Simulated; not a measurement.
Geometry relaxation of Si3N2

Si3N2 (Pm-3m, 5 atoms in the cell), computed with DFT PBE, scalar-relativistic, plane waves, PAW, no spin polarisation.

The structure was made by a generator, so it may or may not be a known phase.

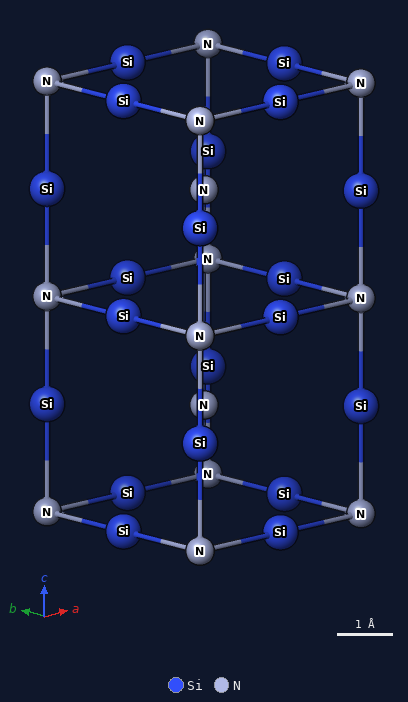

*The structure as given in the input (ball-and-stick view of the cell of the calculation, repeated 1 × 1 × 2, seen at an oblique angle). An atom can appear more than once, as a periodic image.*

## Input file
```yaml
crystal:
  lattice:
    - [4.0498194023, 0.0, 0.0]
    - [0.0, 4.0498194023, 0.0]
    - [0.0, 0.0, 4.0498194023]
  atoms:
    - { symbol: Si, position: [0.5, 0.0, 0.0] }
    - { symbol: Si, position: [0.0, 0.5, 0.0] }
    - { symbol: Si, position: [0.0, 0.0, 0.5] }
    - { symbol: "N", position: [0.0, 0.0, 0.0] }
    - { symbol: "N", position: [0.5, 0.5, 0.5] }
basis:
  ecutwfc: 420
kpoints:
  mp_grid: { grid: [10, 10, 10] }
hamiltonian:
  xc: pbe
scf:
  occupations: { method: gaussian, width: 0.1 }
output:
  forces: true
  stress: true
  eigenvalues: true
  write_density: true
  write_potential: true
  elf: true
  volumetric_format: npy
relax:
  adjacent_minimum: "off"
  f_tol: 0.01
  max_steps: 80
  cell: { stress_tol: 0.05 }
```

Hardware: 1 thread of AMD EPYC (Zen 5), 16 GiB of memory available, shared host.

Run as:
```bash
dft run input.yaml --threads 1 --pin off --max-ram 2560MiB --backend cpu --events-out ev --progress --plain --runs-dir out
```

## The program's output
```
Engine: dft, x86_64-unknown-linux-gnu
Pseudopotentials: kind: paw
Pseudopotential: Si, paw, valence charge 4, recommended cutoff 420 eV (normal), Si.paw
Pseudopotential: N, paw, valence charge 5, recommended cutoff 420 eV (normal), N.paw
Functional definition: PBE
  parameter kappa = 0.804
  parameter beta = 0.06672455060314922
  exchange = pbe_x(kappa = kappa, mu = beta*pi^2/3)
  correlation = pbe_c(beta = beta)
Crystal: 5 atoms, lattice volume = 66.421 Å³
Basis set: ecut = 420 eV, 1309 PW (Γ), exchange–correlation on 60×60×60 points (8 copies of the dense FFT grid, shifted against one another)
Bands: 16, of which v1, the nominal top of the filled ones, is band 11 counted from 1 (10 counted from 0)
Symmetry: 48 space group operations
Space group: Pm-3m (ITA 221), of the structure as read, at distance tolerance 4.0e-5 Å
k-points: 56 of 1000
Non-local potential: Si, projectors of the file, l = 0: 2, l = 1: 2, l = 2: 2
Non-local potential: N, projectors of the file, l = 0: 2, l = 1: 2, l = 2: 1
PAW form: soft (Blöchl's): semilocal exchange-correlation on the pseudo side does not see the compensation charge
PAW one-centre angular grid: Si, 110 points (default); XC on 64 Gauss nodes
PAW one-centre angular grid: N, 110 points (default); XC on 64 Gauss nodes
Initial density: superposition of atomic densities (neutral atoms: chi_scale 0, normalization atom), corrected by the library's trained network
Initial wavefunctions: pseudopotential atomic-orbital guess
Functional: x = pbe(κ = 0.804, μ = 0.2195149727645171), c = pbe(β = 0.06672455060314922)
SCF iter   1: F=—  HF=-2667.687256 eV  |F-HF|=—  |Δ(HF+E_count)|=         —  Δρ=1.64e-2  dr2=3.09e-1  ethr=1.77e-3  ⟨swp⟩=5.6  Hψ=5174  notcnv=0
preconditioner: auto → Kerker (q_TF=auto, 2.269 Å⁻¹)  [metal: Δε(μ)=0.033 eV  Ē_g=8.766 eV  σ=0.100 eV  W_gap=0.18  n_scr=18 (ndim 8)  ℏωp=21.4 eV  f_vac=0.000  D(μ)=2.38/eV (n_scr^D=18)]
SCF iter   2: F=—  HF=-2667.661474 eV  |F-HF|=—  |Δ(HF+E_count)|=   2.58e-2  Δρ=8.42e-3  dr2=8.94e-2  ethr=1.40e-3  ⟨swp⟩=1.0  Hψ=1344  notcnv=0
SCF iter   3: F=—  HF=-2667.652475 eV  |F-HF|=—  |Δ(HF+E_count)|=   9.00e-3  Δρ=8.05e-4  dr2=2.94e-4  ethr=4.06e-4  ⟨swp⟩=1.3  Hψ=893  notcnv=0
SCF iter   4: F=—  HF=-2667.652415 eV  |F-HF|=—  |Δ(HF+E_count)|=   6.03e-5  Δρ=2.11e-4  dr2=6.51e-5  ethr=1.34e-6  ⟨swp⟩=2.0  Hψ=1400  notcnv=0
SCF iter   5: F=—  HF=-2667.652506 eV  |F-HF|=—  |Δ(HF+E_count)|=   9.16e-5  Δρ=3.50e-5  dr2=1.61e-6  ethr=2.96e-7  ⟨swp⟩=2.2  Hψ=1332  notcnv=0  defer=4
SCF iter   6: F=-2667.652506 eV  HF=-2667.652506 eV  |F-HF|=5.32e-9  |Δ(HF+E_count)|=   2.88e-7  Δρ=8.20e-6  dr2=4.19e-8  ethr=4.55e-10  ⟨swp⟩=10.9  Hψ=6633  notcnv=0
SCF 1 converged in 6 iterations: F = -2667.652506 eV  dr2 = 4.19e-8
  greatest PAW one-centre occupation: 0.857 electrons in one spin orbital (limit 2), on the N atom at site 4 (counted from 0), in its partial waves of l = 0
relax step   1: F+E_penalty+E_count = -2667.65250587 eV  Δ(F+E_penalty+E_count) = +0.000e0 eV  max|allowed force component| = 5.284e-30 eV/Å  Δτ_max = 0.0000 Å  P = -0.032 GPa  Ω = 66.421 Å³  (6 SCF iters, dr2 threshold 1.00e-7 eV, accepted)
Initial density: handed on by an earlier stage of this run
Initial wavefunctions: pseudopotential atomic-orbital guess (no wavefunctions were taken with the density)
iter 1 solved again at ethr=1.58e-6 eV; its pass at ethr=3.10e-3 eV (dr2=3.47e-4 eV) is discarded
SCF iter   1: F=—  HF=-2667.652401 eV  |F-HF|=—  |Δ(HF+E_count)|=         —  Δρ=9.17e-6  dr2=4.87e-8  ethr=1.58e-6  ⟨swp⟩=2.7  Hψ=7211  notcnv=0
eigensolver tolerance schedule: the retry pair's looser diagonalisation over-reported the residual by 7126.68 of it (diagonalisation noise at an unbounded share of the residual, at the tolerance the schedule requests for it); recorded, not acted on — ethr = c·dr2/N_el stays at c = 1.0e-1
preconditioner: auto → Kerker (q_TF=auto, 2.269 Å⁻¹)  [metal: Δε(μ)=0.016 eV  Ē_g=8.776 eV  σ=0.100 eV  W_gap=0.09  n_scr=18 (ndim 8)  ℏωp=21.4 eV  f_vac=0.000  D(μ)=2.24/eV (n_scr^D=18)]
SCF iter   2: F=—  HF=-2667.652506 eV  |F-HF|=—  |Δ(HF+E_count)|=   1.04e-4  Δρ=5.52e-6  dr2=2.06e-8  ethr=2.21e-10  ⟨swp⟩=3.0  Hψ=1826  notcnv=0
SCF iter   3: F=—  HF=-2667.652506 eV  |F-HF|=—  |Δ(HF+E_count)|=   2.11e-9  Δρ=2.68e-6  dr2=4.88e-9  ethr=9.38e-11  ⟨swp⟩=1.0  Hψ=896  notcnv=0
SCF iter   4: F=—  HF=-2667.652506 eV  |F-HF|=—  |Δ(HF+E_count)|=  6.41e-10  Δρ=5.70e-7  dr2=1.80e-10  ethr=2.22e-11  ⟨swp⟩=2.5  Hψ=1475  notcnv=0
iter 5 did not close the SCF: its close was put off for the readings that it lacked (scf_convergence_deferred on its scf_iter line)
SCF iter   5: F=-2667.652506 eV  HF=-2667.652506 eV  |F-HF|=1.82e-11  |Δ(HF+E_count)|=  1.68e-11  Δρ=2.66e-7  dr2=3.74e-11  ethr=1.00e-12  ⟨swp⟩=1.5  Hψ=1125  notcnv=0
SCF iter   6: F=-2667.652506 eV  HF=-2667.652506 eV  |F-HF|=9.09e-13  |Δ(HF+E_count)|=  2.27e-12  Δρ=3.18e-8  dr2=4.96e-13  ethr=1.00e-12  ⟨swp⟩=4.1  Hψ=3838  notcnv=0
SCF 2 converged in 6 iterations: F = -2667.652506 eV  dr2 = 4.96e-13
relax step   2: F+E_penalty+E_count = -2667.65250588 eV  Δ(F+E_penalty+E_count) = -9.183e-9 eV  max|allowed force component| = 6.469e-30 eV/Å  Δτ_max = 0.0000 Å  P = -0.032 GPa  Ω = 66.421 Å³  stress off target by 3.25e-2 GPa  SCF on the basis re-selected at this cell (its energy is not comparable with the rows above)  (6 SCF iters)
```

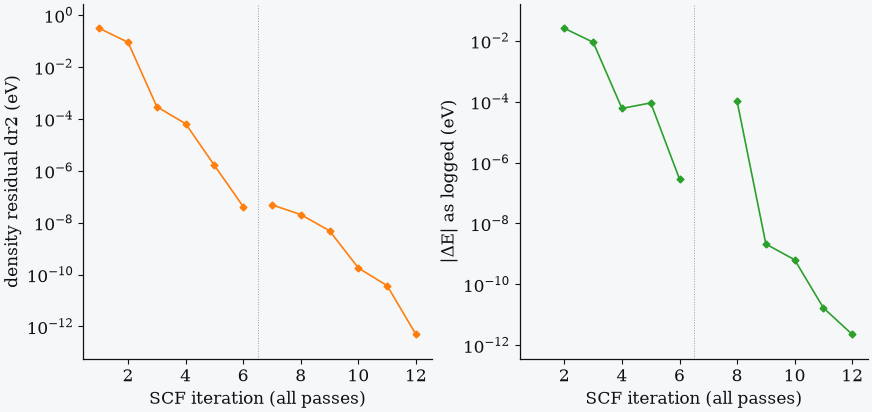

*Convergence of the self-consistent field: density residual dr2 and size of the energy change against the SCF iteration. The dotted lines part the SCF passes of the relaxation: geometry steps, rejected trials and re-solves on a re-selected basis.*

The passes take 6 and 6 iterations.

```
basis re-selected at this cell: Δ(F+E_penalty+E_count) = -9.183e-9 eV, ΔP = -0.000 GPa vs the last step (what re-selecting the basis moved, of the pressure what is left beyond the Pulay correction that the steps carried, after the strain that the cell walked since its last selection, with what the two solves' SCF thresholds leave and, on support functions, any second-order correction that the steps lacked; it is no measure of the basis error at this ecutwfc). This SCF's stress stands 3.25e-2 GPa from its target on what of the cell is left free (relax.cell.stress_tol is 5.00e-2 GPa) and its largest allowed force component is 6.47e-30 eV/Å (relax.f_tol is 1.00e-2 eV/Å): within both
SCF converged after 6 iterations
Free energy (F): -2667.652506 eV
Harris-Foulkes:  -2667.652506 eV  (|F-HF|=9.09e-13)
Internal energy: -2667.641294 eV  (E = F + TS)
E sigma→0 (E₀):  -2667.646900 eV
Entropy (-TS):   -0.011212 eV (-2.242 meV/atom)
Fermi energy:    8.535943 eV
--- Per-component energies (eV) ---
  E_band       = 37.088054
  E_kinetic    = 367.239344
  E_local      = -479.762606  (includes V_loc(G=0)·N_el)
  E_nonlocal   = 171.383817
  E_hartree    = 153.677803
  E_xc         = -283.240517
  E_vxc        = -289.301268  (∫ρ·V_xc dr)
  E_paw        = -1787.165850  (= ΣΔE_a)
  E_vpaw       = -39.827030  (= ΣTr[D̂ρ^β])
  E_aug_tail   = 0.000184  (compensation charges beyond the density's cutoff)
  E_ewald      = -809.773469
  E_smearing   = -0.011212  (= −TS)
  E_closure    = -0.000000  (closes the sum)
  Σ components = -2667.652506   (vs F -2667.652506, Δ=0.00e0)
--- Forces (eV/Å), atoms counted from 1 ---
  atom   1  Si    -0.00000000     0.00000000     0.00000000
  atom   2  Si     0.00000000     0.00000000     0.00000000
  atom   3  Si    -0.00000000     0.00000000     0.00000000
  atom   4  N     -0.00000000     0.00000000    -0.00000000
  atom   5  N      0.00000000    -0.00000000     0.00000000
  max |Σ_I F_I| component: 7.10e-30 eV/Å
--- Stress (GPa, compression-positive) ---
       -0.032474      -0.000000       0.000000
       -0.000000      -0.032474       0.000000
        0.000000       0.000000      -0.032474
  P = ⅓ Tr σ = -0.0325 GPa (-0.325 kbar)
--- Band table (eV; the first three rows and the last of 56) ---
  k-point 0: bands = ["-9.8103", "-4.8138", "0.4950", "0.4950", "0.4950", "2.6896", "4.0523", "4.0523", "6.2337", "6.2337", "6.2337", "11.6200", "11.6200", "11.6200", "12.2033", "12.2033"]
  k-point 1: bands = ["-9.7787", "-4.8340", "0.1772", "0.5271", "0.5271", "2.6301", "4.1100", "4.4445", "6.1873", "6.1873", "6.4532", "11.1924", "11.2025", "11.2025", "12.0453", "12.0709"]
  k-point 2: bands = ["-9.6925", "-4.8979", "-0.3967", "0.6146", "0.6146", "2.3293", "4.2735", "5.4548", "6.0483", "6.0483", "7.0167", "10.3238", "10.6244", "10.6244", "11.6459", "11.7656"]
  k-point 55: bands = ["-8.8884", "-4.4608", "-1.2956", "-1.2956", "-1.2956", "3.0261", "3.0261", "3.0261", "8.8835", "8.8835", "8.8835", "10.0035", "10.0035", "10.0035", "11.9630", "14.1618"]
--- Relaxed structure (1 steps of the walk, 1 accepted, 1 SCFs on fresh bases) ---
  F+E_penalty+E_count = -2667.65250588 eV   max|allowed force component| = 6.469e-30 eV/Å   (the final SCF, on the basis selected at the relaxed cell)
  cell:  # Å, volume = 66.4212 Å³
    - [4.0498194023, 0.0, 0.0]
    - [0.0, 4.0498194023, 0.0]
    - [0.0, 0.0, 4.0498194023]
  atoms:
    - { symbol: Si, position: [0.5, 0.0, 0.0] }
    - { symbol: Si, position: [0.0, 0.5, 0.0] }
    - { symbol: Si, position: [0.0, 0.0, 0.5] }
    - { symbol: N, position: [0.0, 0.0, 0.0] }
    - { symbol: N, position: [0.5, 0.5, 0.5] }
```

## Trajectory as extended XYZ (Å, eV, eV/Å), 2 frames, from step=1 to step=2
```
5
Lattice="4.0498 0.0000 0.0000 0.0000 4.0498 0.0000 0.0000 0.0000 4.0498" Properties=species:S:1:pos:R:3:forces:R:3 step=1 energy=-2667.65251 pressure_GPa=-0.03
Si    2.0249    0.0000    0.0000    0.0000   0.0000   0.0000
Si    0.0000    2.0249    0.0000    0.0000   0.0000   0.0000
Si    0.0000    0.0000    2.0249    0.0000   0.0000   0.0000
N     0.0000    0.0000    0.0000    0.0000   0.0000   0.0000
N     2.0249    2.0249    2.0249    0.0000   0.0000   0.0000
5
Lattice="4.0498 0.0000 0.0000 0.0000 4.0498 0.0000 0.0000 0.0000 4.0498" Properties=species:S:1:pos:R:3:forces:R:3 step=2 energy=-2667.65251 pressure_GPa=-0.03
Si    2.0249    0.0000    0.0000    0.0000   0.0000   0.0000
Si    0.0000    2.0249    0.0000    0.0000   0.0000   0.0000
Si    0.0000    0.0000    2.0249    0.0000   0.0000   0.0000
N     0.0000    0.0000    0.0000    0.0000   0.0000   0.0000
N     2.0249    2.0249    2.0249    0.0000   0.0000   0.0000
```

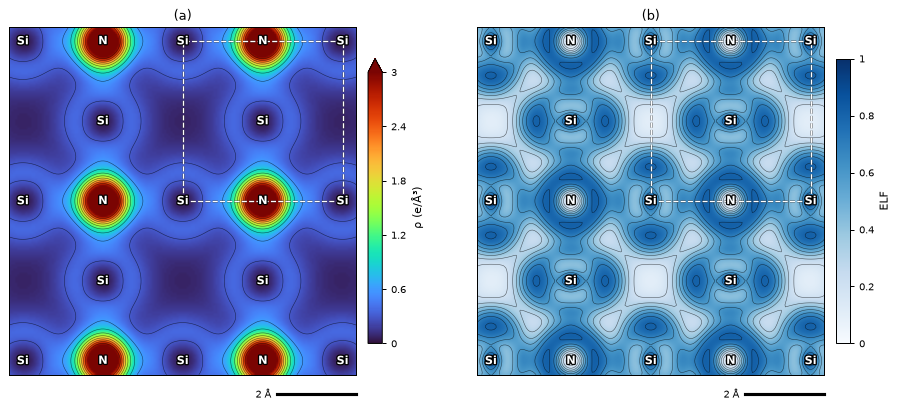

*(a) valence charge density (pseudo); (b) ELF on the (010) plane of the conventional cell.*

Away from the nuclei the density in this plane falls to 0.08 e/Å³ at its lowest. The fields are those of the smooth PAW valence density.

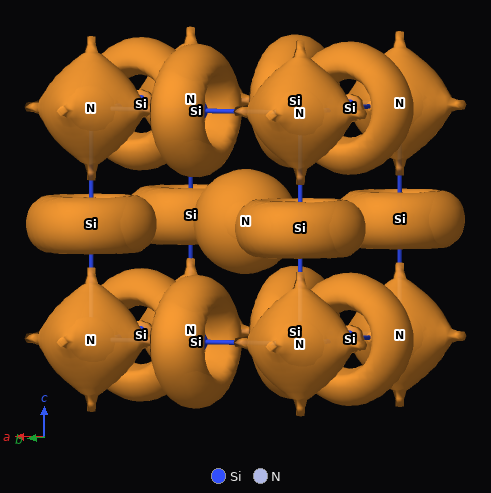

*Isosurface of the electron localisation function at 0.65 (orange), seen at an oblique angle. Core shells and regions of very low density are left out. Sticks mark near contacts. The outline is the cell set on symmetry axes.*

## Key numbers

```json
{"quantity": "outcome", "value": "converged"}
{"quantity": "space group (tolerance 0.01 Å)", "value": "Pm-3m (221)"}
{"quantity": "electrons treated", "value": "22"}
{"quantity": "free energy", "value": "−2667.6525 eV"}
{"quantity": "Fermi energy", "value": "8.536 eV"}
{"quantity": "gap on the k-point mesh", "value": "none (metallic)"}
{"quantity": "pressure", "value": "−0.03 GPa"}
{"quantity": "final volume", "value": "66.42 Å³"}
{"quantity": "largest force (length of the vector) at the end", "value": "under 0.001 eV/Å"}
{"quantity": "final cell", "value": "a = 4.050 Å, b = 4.050 Å, c = 4.050 Å, α = 90.00°, β = 90.00°, γ = 90.00°"}
{"quantity": "wall time", "value": "2.5 s"}
{"quantity": "peak memory", "value": "0.41 GiB"}
```
